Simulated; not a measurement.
## Wannier-function calculation, with input and output: GaAs (part 1 of 2)

System: GaAs (F-43m, 2 atoms in the cell).
Method: maximally localised Wannier functions of HSE06 bands, plane waves, PAW, no spin polarisation (unnamed code).

The structure was built on a prototype by a generator. The geometry comes from this level: r2SCAN. It belongs to a series of runs on one base structure; here: all s p, disentangled. Figures and captions count atoms from 1; the log counts them from 0 in places.

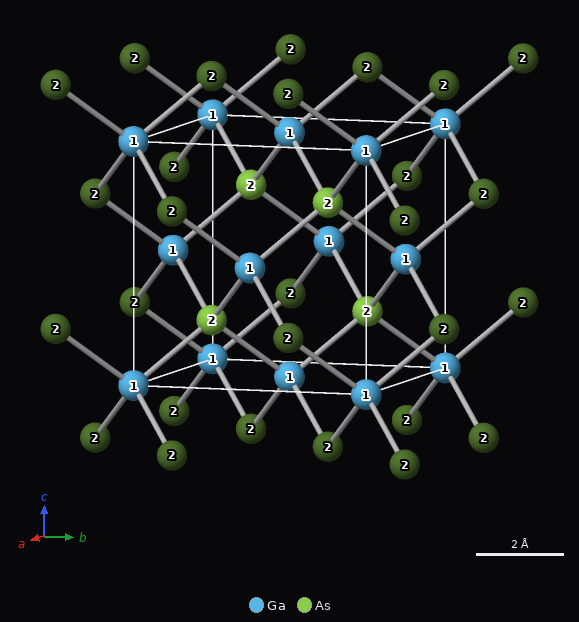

The input geometry (ball-and-stick view of the cell 4 times as large as that of the calculation, set on its symmetry axes, seen slightly off an axis; neighbours outside the cell are drawn fainter; atoms are numbered from 1 in the order of the input). An atom can appear more than once, as a periodic image. Near neighbours in the periodic cell (some may lie outside the picture): Ga has 4 As at 2.45 Å; As has 4 Ga at 2.45 Å.

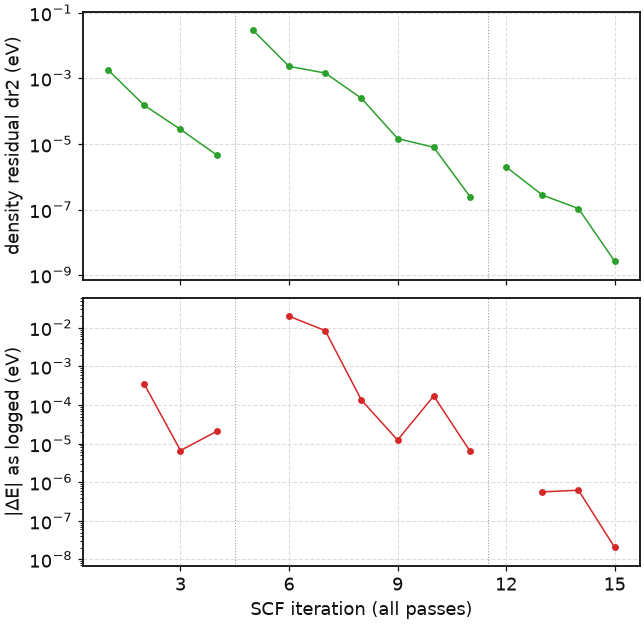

Convergence of the self-consistent field: density residual dr2 and size of the energy change against the SCF iteration. The run starts with a semilocal functional; after that each stretch between dotted lines is one SCF of the hybrid functional between two exact rebuilds of the exchange operator by the outer loop. Early passes are stopped at a loose threshold. The passes take 4, 7 and 4 iterations.

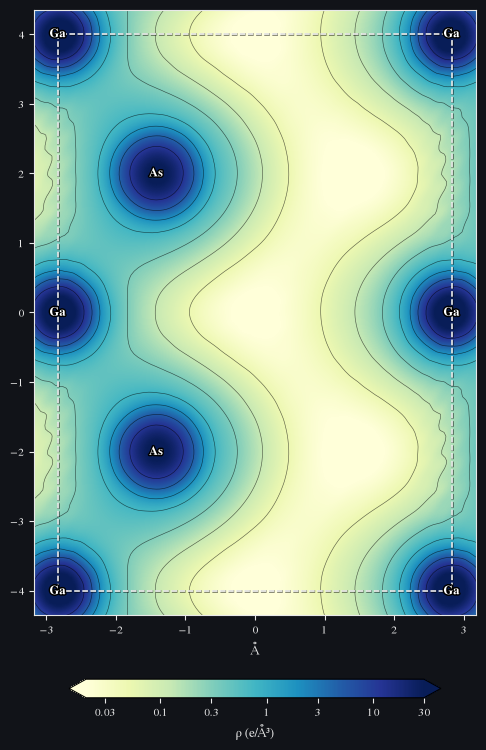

Valence electron density on the (110) plane of the conventional cell. Ga–As (2.45 Å): ρ at the midpoint is about 0.5 e/Å³. Away from the nuclei the density in this plane falls to 0.01 e/Å³ at its lowest. In a PAW calculation such maps are meaningful between the atoms, not at the nuclei.

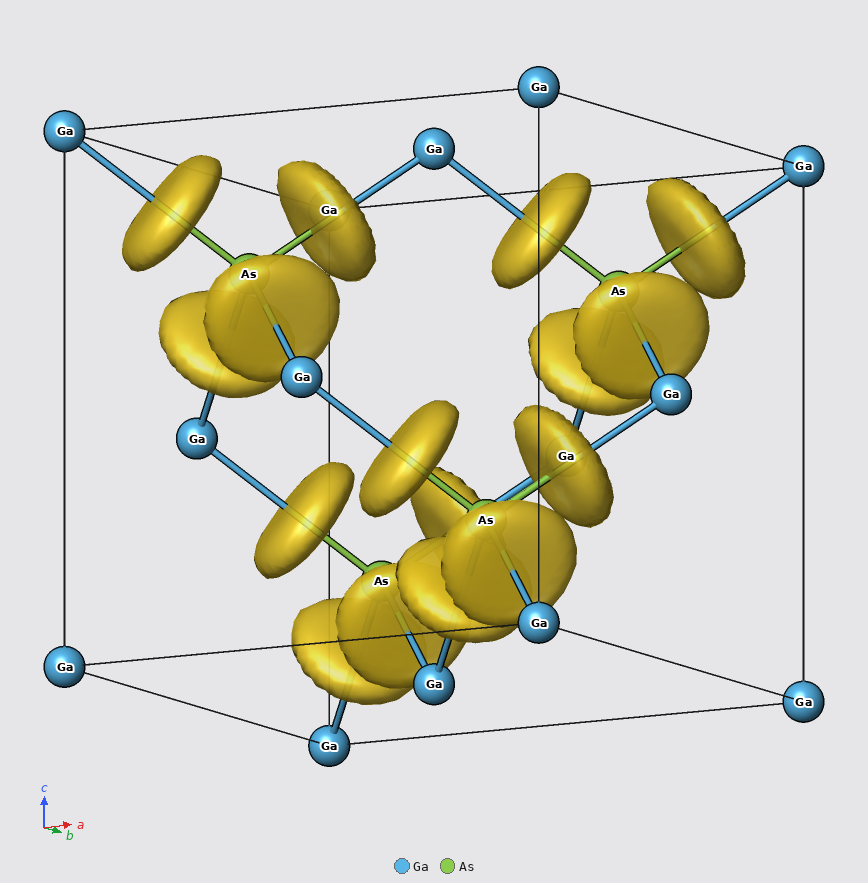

Isosurface of the electron localisation function at 0.7 (yellow), seen at an oblique angle. Core shells and regions of very low density are left out. Sticks mark near contacts. The outline is the cell set on symmetry axes. Profiles from the grid: Ga–As (2.45 Å): the ELF peaks at about 0.80 between the atoms, which marks localised, shared-pair bonding.

The input that produced these results follows, with the program's output.

Input:
```yaml
crystal:
  lattice:
    - [0.0, 2.8330850957, 2.8330850957]
    - [2.8330850957, 0.0, 2.8330850957]
    - [2.8330850957, 2.8330850957, 0.0]
  atoms:
    - { symbol: Ga, position: [0.0, 0.0, 0.0] }
    - { symbol: As, position: [0.25, 0.25, 0.25] }
kpoints:
  mp_grid: { grid: [6, 6, 6] }
  band_path:
    path:
      - [0.0, 0.0, 0.0]
      - [-0.5, -0.5, 0.0]
      - [-0.375, -0.375, 0.25]
      - [-0.375, 0.0, 0.375]
      - [0.0, 0.0, 0.5]
      - [-0.5, -0.25, 0.25]
    npoints: 1
hamiltonian:
  xc: hse06
scf:
  occupations: { method: fixed }
  n_extra_bands: 8
output:
  forces: false
  stress: false
  eigenvalues: true
  wannier:
    kmesh: [6, 6, 6]
    projections:
      - { species: As, l: s, shell: 4 }
      - { species: As, l: p, shell: 4 }
      - { species: Ga, l: s, shell: 4 }
      - { species: Ga, l: p, shell: 4 }
    minimise: true
    write_hr: true
    conv_tol: 1.0e-08
    max_iter: 3000
    disentanglement: { window: [-18.31, 25.06], frozen_window: [-0.31, 10.56] }
  write_density: true
  write_potential: true
  elf: true
  volumetric_format: npy
```

File wannier.win:
```
! dft wannier90 interface
! projections by site (counted from 0) and shell: 1 4S, 1 4P, 0 4S, 0 4P
! states of the run's bands (counted from 1): 1-5, 11-25
num_bands = 20
num_wann  = 8
num_iter  = 2000
conv_tol = 1e-8
conv_window = 5
dis_win_min = -18.31
dis_win_max = 25.06
dis_froz_min = -0.31
dis_froz_max = 10.56
dis_num_iter = 10000
guiding_centres = true
write_hr = true

begin unit_cell_cart
Ang
                      0.0             2.8330850957             2.8330850957
             2.8330850957                      0.0             2.8330850957
             2.8330850957             2.8330850957                      0.0
end unit_cell_cart

begin atoms_frac
Ga                       0.0                      0.0                      0.0
As                      0.25                     0.25                     0.25
end atoms_frac

mp_grid = 6 6 6
```

Command:
```bash
dft run input.yaml --threads 4 --pin off --max-ram 3686MiB --backend cpu --events-out ev --progress --plain --runs-dir out
```

What the program printed:
```
scf.n_extra_bands = 8 over 14 filled bands (N_el = 28.0): the run solves 22 bands
Engine: dft, x86_64-unknown-linux-gnu
Pseudopotentials: kind: paw
Pseudopotential: Ga, paw, valence charge 13, recommended cutoff 420 eV (normal), Ga.paw
Pseudopotential: As, paw, valence charge 15, recommended cutoff 420 eV (normal), As.paw
Functional definition: HSE06
  parameter a = 0.25
  parameter omega = 0.11/bohr
  exchange = pbe_x - a*pbe_x_sr(omega) + a*exact_x_sr(omega)
  correlation = pbe_c
davidson cushion auto → on  (no smearing: the cushion is to keep the highest requested band from converging to the state above it; pin scf.eigensolver.cushion to override)
Crystal: 2 atoms, lattice volume = 45.479 Å³
Basis set: ecut = 420 eV, 893 PW (Γ)
Bands: 22, of which v1, the nominal top of the filled ones, is band 14 counted from 1 (13 counted from 0)
Symmetry: 24 space group operations
Space group: F-43m (ITA 216), of the structure as read, at distance tolerance 3.6e-5 Å
k-points: 16 of 216 (time reversal used)
Non-local potential: Ga, projectors of the file, l = 0: 2, l = 1: 2, l = 2: 3, l = 3: 1
Non-local potential: As, projectors of the file, l = 0: 2, l = 1: 2, l = 2: 3, l = 3: 1
PAW form: soft (Blöchl's): semilocal exchange-correlation on the pseudo side does not see the compensation charge
PAW frozen core: Ga, regenerated for the run's functional, and the local potential with it (the file was generated under x = pbe(κ = 0.804, μ = 0.2195149727645171), c = pbe(β = 0.06672455060314922))
PAW frozen core: As, regenerated for the run's functional, and the local potential with it (the file was generated under x = pbe(κ = 0.804, μ = 0.2195149727645171), c = pbe(β = 0.06672455060314922))
PAW one-centre angular grid: Ga, 590 points (default); XC on 64 Gauss nodes
PAW one-centre angular grid: As, 590 points (default); XC on 64 Gauss nodes
Initial density: superposition of atomic densities (neutral atoms: chi_scale 0, normalization atom), corrected by the library's trained network
Initial wavefunctions: pseudopotential atomic-orbital guess
Functional: x = pbe(κ = 0.804, μ = 0.2195149727645171), c = pbe(β = 0.06672455060314922), warm-up for x = pbe(κ = 0.804, μ = 0.2195149727645171) + 0.25 (exact − pbe) at short range (hse, ω = 0.20786987370883472 Å⁻¹), c = pbe(β = 0.06672455060314922); HSE06 as pw.x's `hse` composes it (authors' and Libxc's form: `xc: wpbeh`)
SCF iter   1: F=—  HF=-8639.821048 eV  |F-HF|=—  |Δ(HF+E_count)|=         —  Δρ=1.45e-3  dr2=1.80e-3  ethr=1.77e-3  ⟨swp⟩=8.9  Hψ=1627  notcnv=0
preconditioner: auto → none  [insulator: Δε(μ)=0.461 eV  Ē_g=18.714 eV  n_scr=14 (ndim 8)  ℏωp=23.4 eV  f_vac=0.091]
iter 2 solved again at ethr=5.38e-7 eV; its pass at ethr=6.41e-6 eV (dr2=1.51e-4 eV) is discarded
SCF iter   2: F=—  HF=-8639.820702 eV  |F-HF|=—  |Δ(HF+E_count)|=   3.47e-4  Δρ=4.44e-4  dr2=1.50e-4  ethr=5.38e-7  ⟨swp⟩=2.1  Hψ=1941  notcnv=0
SCF iter   3: F=—  HF=-8639.820695 eV  |F-HF|=—  |Δ(HF+E_count)|=   6.65e-6  Δρ=2.22e-4  dr2=2.78e-5  ethr=5.37e-7  ⟨swp⟩=3.1  Hψ=1000  notcnv=0
SCF iter   4: F=-8639.820716 eV  HF=-8639.820716 eV  |F-HF|=8.47e-7  |Δ(HF+E_count)|=   2.08e-5  Δρ=9.07e-5  dr2=4.62e-6  ethr=9.91e-8  ⟨swp⟩=3.1  Hψ=1037  notcnv=0
SCF 1 stopped early in 4 iterations: F = -8639.820716 eV  dr2 = 4.62e-6
  greatest PAW one-centre occupation: 0.999 electrons in one spin orbital (limit 2), on the As atom at site 1 (counted from 0), in its partial waves of l = 2
Initial density: handed on by an earlier stage of this run
Initial wavefunctions: those handed on with the density
Functional: x = pbe(κ = 0.804, μ = 0.2195149727645171) + 0.25 (exact − pbe) at short range (hse, ω = 0.20786987370883472 Å⁻¹), c = pbe(β = 0.06672455060314922); HSE06 as pw.x's `hse` composes it (authors' and Libxc's form: `xc: wpbeh`)
Exchange kernel: α = 0.2500, screened, ω = 0.2079 Å⁻¹, Wigner–Seitz truncation, v(0) = 1046.6409 eV·Å³, q-mesh 6×6×6, nearest image of the exchange supercell L = 24.04 Å, pair-density grid 15×15×15, without the augmentation charges, whose exchange is taken in its separable form by FFT convolution over the k-point mesh (sized by the pseudopotential files, 24×24×24 at the most), smooth part of the exact exchange by density-matrix convolution
Frozen-core exchange: fock
SCF iter   1: F=—  HF=-8641.597841 eV  |F-HF|=—  |Δ(HF+E_count)|=         —  Δρ=1.30e-2  dr2=2.96e-2  ethr=1.65e-7  ⟨swp⟩=7.1  Hψ=1934  notcnv=0
preconditioner: auto → none  [insulator: Δε(μ)=1.257 eV  Ē_g=21.541 eV  n_scr=14 (ndim 8)  ℏωp=23.4 eV  f_vac=0.081]
SCF iter   2: F=—  HF=-8641.577886 eV  |F-HF|=—  |Δ(HF+E_count)|=   2.00e-2  Δρ=2.86e-3  dr2=2.32e-3  ethr=1.65e-7  ⟨swp⟩=5.0  Hψ=1530  notcnv=0
SCF iter   3: F=—  HF=-8641.586361 eV  |F-HF|=—  |Δ(HF+E_count)|=   8.48e-3  Δρ=3.11e-3  dr2=1.45e-3  ethr=1.65e-7  ⟨swp⟩=4.0  Hψ=1482  notcnv=0
SCF iter   4: F=—  HF=-8641.586226 eV  |F-HF|=—  |Δ(HF+E_count)|=   1.35e-4  Δρ=1.13e-3  dr2=2.47e-4  ethr=1.65e-7  ⟨swp⟩=4.0  Hψ=1252  notcnv=0
SCF iter   5: F=—  HF=-8641.586239 eV  |F-HF|=—  |Δ(HF+E_count)|=   1.24e-5  Δρ=3.81e-5  dr2=1.46e-5  ethr=1.65e-7  ⟨swp⟩=3.1  Hψ=959  notcnv=0
SCF iter   6: F=—  HF=-8641.586411 eV  |F-HF|=—  |Δ(HF+E_count)|=   1.72e-4  Δρ=2.08e-4  dr2=7.90e-6  ethr=4.68e-9  ⟨swp⟩=4.2  Hψ=1382  notcnv=0
SCF iter   7: F=-8641.586404 eV  HF=-8641.586405 eV  |F-HF|=2.70e-7  |Δ(HF+E_count)|=   6.46e-6  Δρ=1.81e-5  dr2=2.49e-7  ethr=4.68e-9  ⟨swp⟩=4.0  Hψ=1137  notcnv=0
SCF 2 stopped early in 7 iterations: F = -8641.586404 eV  dr2 = 2.49e-7
hybrid outer 1: dexx = +9.912e-3 eV, tail = 6.35e-5 eV
Exchange kernel: α = 0.2500, screened, ω = 0.2079 Å⁻¹, Wigner–Seitz truncation, v(0) = 1046.6409 eV·Å³, q-mesh 6×6×6, nearest image of the exchange supercell L = 24.04 Å, pair-density grid 15×15×15, without the augmentation charges, whose exchange is taken in its separable form by FFT convolution over the k-point mesh (sized by the pseudopotential files, 24×24×24 at the most), smooth part of the exact exchange by density-matrix convolution
Frozen-core exchange: fock
```

The unnamed-code run behind this (2 atoms in its input) took 3 min of wall time on 4 threads of Intel Xeon Platinum 8259CL (Skylake/Cascade Lake), with a peak memory of 1.6 GiB. The host was shared with other jobs. The unnamed code was a development build.
